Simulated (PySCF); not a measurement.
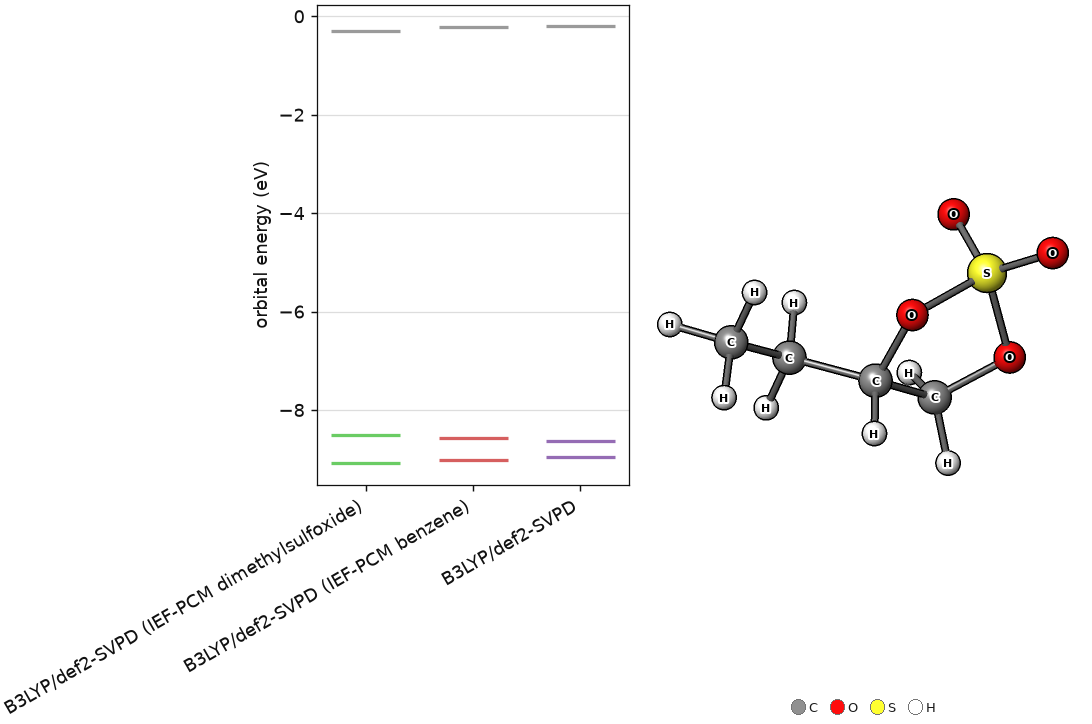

Frontier orbital energies of C₄H₈O₄S, SMILES CC[C@H]1COS(=O)(=O)O1 at one geometry, PySCF, at a PBE0-D3(BJ)/def2-SVP geometry (no frequency check). Empty levels are grey, levels within 0.1 eV stand side by side; all columns show the same few orbitals around the gap.

Compare the HOMO-LUMO separations.

Answer. The separation grows from 8.20 eV (B3LYP/def2-SVPD (IEF-PCM dimethylsulfoxide)) to 8.43 eV (B3LYP/def2-SVPD).

```
                                      level  HOMO (eV)  LUMO (eV)  separation (eV)
B3LYP/def2-SVPD (IEF-PCM dimethylsulfoxide)      −8.50      −0.31             8.20
          B3LYP/def2-SVPD (IEF-PCM benzene)      −8.57      −0.21             8.36
                            B3LYP/def2-SVPD      −8.63      −0.20             8.43
```

Caveats, for all or some of the runs: empty levels above zero depend strongly on the basis; one conformer of a flexible molecule.

Timing: 3 timed runs behind this (TDDFT B3LYP/def2-SVPD; inputs of 17 atoms) took 72 to 86 s of wall time each, on one thread of Intel Xeon Platinum 8259CL. The hosts were shared, so the times are rough.
